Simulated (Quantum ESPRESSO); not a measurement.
# SnI₂: infrared lines

SnI₂, cubic, space group Fm3̄m (No. 225), with a = 7.690 Å. The modes were computed with PBEsol in Quantum ESPRESSO (a plane-wave cutoff of 980 eV and 6 × 6 × 6 k-points), at the computed lattice constants. Each line is drawn with a width of 4 cm⁻¹, chosen for the plot; the lines are those of transverse modes, and the longitudinal ones of polar modes lie higher.

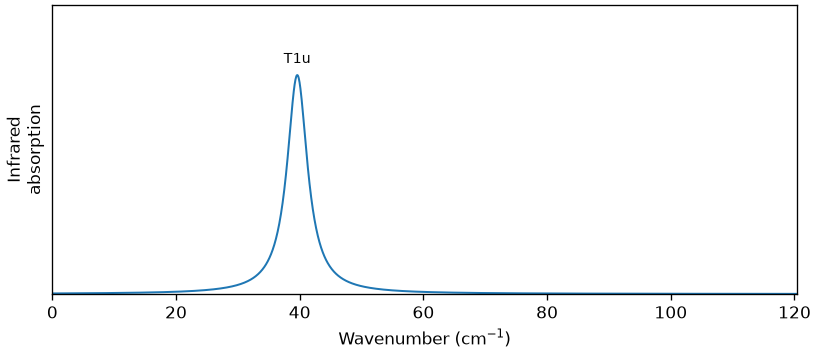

Of the 9 modes at the zone centre three are acoustic. The other 6 lie at two frequencies. Only the T1u mode at 39.6 cm⁻¹ shows in the infrared spectrum.

| frequency (cm⁻¹) | modes | symmetry | infrared (strongest = 100) |
| --- | --- | --- | --- |
| 39.6 | 3 | T1u | 100 |
| 89.7 | 3 | T2g | 0 |

The structure was drawn up for calculations; no measured crystal of this kind stands behind it.

Measured cost of this study's runs, whether or not they are used above (PBEsol, SnI2, 3 atoms, k-mesh 6×6×6, cutoff 72 Ry), on shared hosts:

| program | run | hardware | wall time |
| --- | --- | --- | --- |
| Quantum ESPRESSO's pw.x | SCF | 4 MPI ranks of Arm Neoverse V1 | 18 s |
| Quantum ESPRESSO's ph.x | phonons by linear response | 4 MPI ranks of Arm Neoverse V1 | 6.5 min |
| Quantum ESPRESSO's dynmat.x | zone-centre modes, IR and Raman | 1 thread of Arm Neoverse V1 | 0.46 s |

Each time is that of one step. Some steps read the files of earlier runs, which need not all be listed here.

[This study's Quantum ESPRESSO runs used version 7.5.]
